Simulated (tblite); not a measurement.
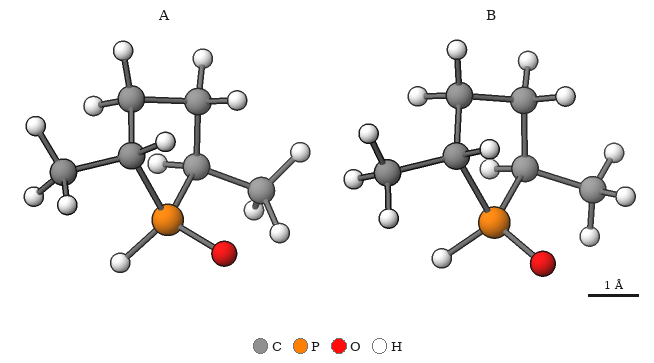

Two geometries of C₆H₁₃OP, drawn at one scale. One is the start of a relaxation, the other its converged end. The picture is a ball-and-stick view, seen from a free direction.

Level of theory: GFN2-xTB geometry optimisation, gas phase (tblite 0.8.0). 

Question: Which one is relaxed?

Answer: Structure B is the relaxed one. After 95 geometry steps the energy has fallen by 13.6 kcal/mol. The atom that moves furthest after the best rigid fit is an H atom (0.87 Å). By element the largest moves are H 0.87 Å, O 0.27 Å, C 0.09 Å, P 0.05 Å. Among the contacts that change: C–H 1.127 → 1.088 Å, C–C 1.483 → 1.519 Å, O–P 1.492 → 1.464 Å, C–P 1.821 → 1.848 Å. Among the angles between lasting bonds that change: C–P–H 112.3° → 105.7°, P–C–H 111.3° → 104.8°, C–P–O 110.9° → 117.3°. Groups turn about C–C by about 40°. The run took 0.73 s on 1 thread of Arm Neoverse V1 (shared host).
